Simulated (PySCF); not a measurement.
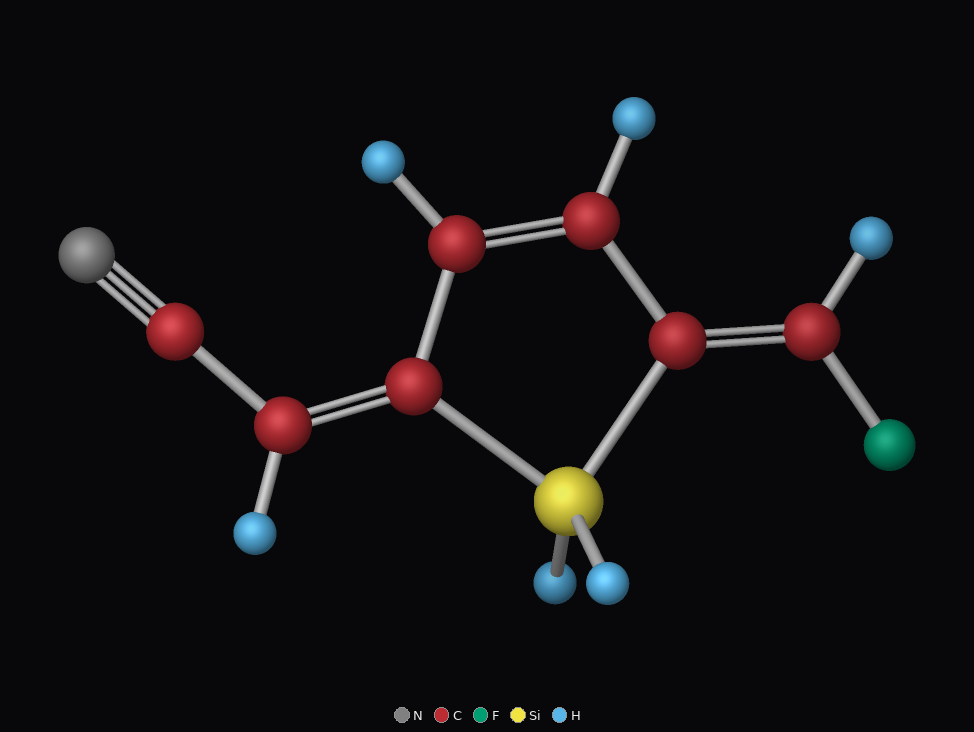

The geometry was computed by an optimisation with GFN2-xTB. No frequency run is at hand to confirm it as a minimum. Method: PBE0/pcSseg-1, gas phase (PySCF 2.14.0).

What does the calculation give?

The species is C₇H₆FNSi (`N#C/C=C1C=C/C(=C/F)[SiH2]\1`).
- dipole moment: 4.00 D
- HOMO energy (Kohn–Sham orbital): −6.80 eV
- LUMO energy (Kohn–Sham orbital): −2.37 eV
- HOMO–LUMO gap: 4.43 eV

The geometry is semi-empirical. Around Si such bond lengths and angles can be off by a tenth of an ångström or more and by several degrees, and values that hang on the shape move with them.

Cost: the PBE0/pcSseg-1 NMR shielding run behind this (16 atoms in its input) took 94 s on one thread of Arm Neoverse N1, with a peak memory of 0.92 GiB. The host was shared with other jobs, which can slow a run.
